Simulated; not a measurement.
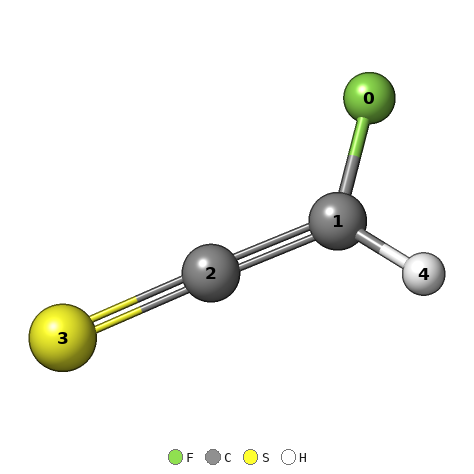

Starting geometry of the run. Atoms are numbered from 0, in the order of the input.

Input:

```yaml
crystal:
  periodic: [false, false, false]
  atoms:
    - {symbol: F, position_ang: [0.139087, -0.066596, 1.676164]}
    - {symbol: C, position_ang: [0.375258, 0.198808, 0.383784]}
    - {symbol: C, position_ang: [-0.407632, -0.249732, -0.568105]}
    - {symbol: S, position_ang: [-1.307295, -0.760442, -1.720627]}
    - {symbol: H, position_ang: [1.250583, 0.804261, 0.187285]}
basis:
  gaussian: {orbitals: "6-31G*"}
hamiltonian: {xc: {name: BLYP}}
md: {timestep: 1 fs, n_steps: 30, ensemble: nvt_nose_hoover, temperature: 500, initial_velocities: maxwell_boltzmann, seed: 481}
```

It was started with:

```sh
dft run in.yaml --threads 2 --pin off --events-out ev --progress --plain --max-ram 4352MiB
```

What the program printed (its end):

```
mean field -15638.73025132 eV, -574.7127364239 hartree, gradient 2.0e-5 eV, S^2 0.000000; 2 other end points of the search recorded, 0 dependent functions left out
the calculation of the forces begins
reference -15638.73049352 eV, -574.7127453245 hartree; 19, 19 occupied and 47, 47 virtual orbitals, 704 factors
md step    30: t =    30.00 fs  T =   350.2 K  F+E_penalty+E_count = -15638.73025132 eV  E_kin = 0.135785 eV  conserved = -15638.59686045 eV  (42 SCF iters)
Total energy: -15638.73049352 eV, -574.7127453245 hartree
Atom 0 at     0.155703    -0.044338     1.737314 Å, force    -0.137784    -0.212025    -0.373762 eV/Å
Atom 1 at     0.343854     0.233501     0.407689 Å, force     0.497883     0.101564    -0.271159 eV/Å
Atom 2 at    -0.288069    -0.369311    -0.610264 Å, force    -0.881872     0.436334     0.321650 eV/Å
Atom 3 at    -1.347453    -0.746451    -1.751701 Å, force     0.713032    -0.094377     0.368486 eV/Å
Atom 4 at     1.164209     0.951236     0.240583 Å, force    -0.191258    -0.231496    -0.045215 eV/Å
Dipole moment:     0.148882     0.147195    -0.072205 e Å
```

The calculation finished and met its thresholds.

The run behind this (5 atoms in its input) took 17 s on 2 threads of AMD EPYC 7B13. The host was shared, and the program was a development build.
